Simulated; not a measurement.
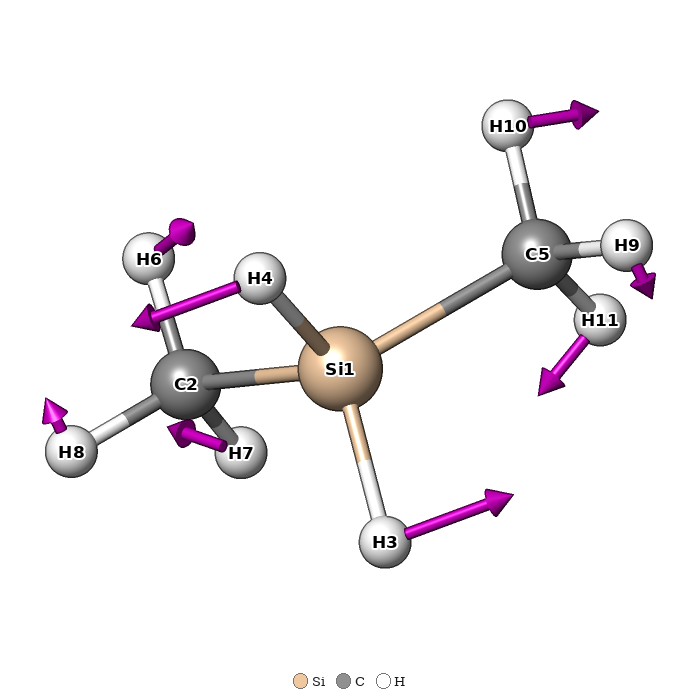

The arrows show one normal mode. Harmonic vibrations computed with RKS PBE0-D4/def2-TZVP at a stationary point of the same level.

Question: What kind of motion is it?

Answer: Mostly angle bending.

Question: Estimate its harmonic wavenumber.

Answer: 579 cm⁻¹; it is mode 5 of 27 counted from the lowest.

Cost: the PBE0-D4/def2-TZVP vibrational analysis behind this (11 atoms in its input) took 75 s of wall time on 8 threads of Intel Xeon at 2.5 GHz. The host was shared, so the time is rough. The program was a development build.
